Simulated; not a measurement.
# Neighbours in TlCl, shell by shell

TlCl, cubic, space group F4̄3m (No. 216), a = 7.029 Å. The picture shows the structure after relaxing cell and atoms with PBEsol.

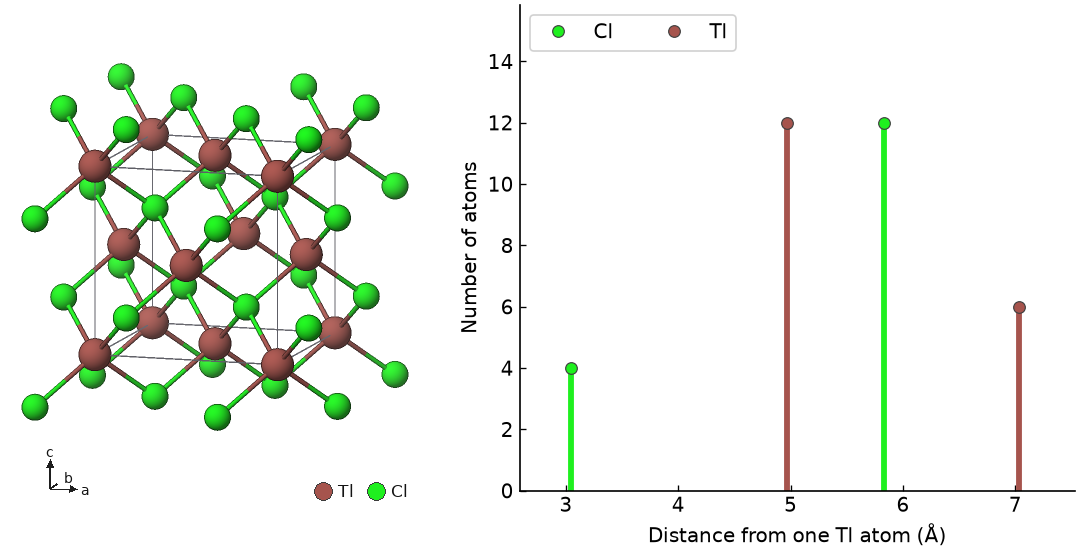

Counting outward from one Tl, the atoms come in shells: 4 Cl at 3.04 Å, 12 Tl at 4.97 Å, 12 Cl at 5.83 Å and 6 Tl at 7.03 Å. A pair distribution function has its peaks at these distances, each broadened by the atoms' motion. The nearest other Tl atoms lie 4.97 Å away, 1.63 times as far as the first shell.

| distance (Å) | element | atoms |
| --- | --- | --- |
| 3.044 | Cl | 4 |
| 4.970 | Tl | 12 |
| 5.828 | Cl | 12 |
| 7.029 | Tl | 6 |

The structure was constructed for the calculation and doesn't come from an experiment.

Cost of the run (cell relaxation, PBEsol, TlCl, 2 atoms, k-mesh 6×6×6, cutoff 420 eV): 7.9 s of wall time on 4 threads of Arm Neoverse N1, shared host.
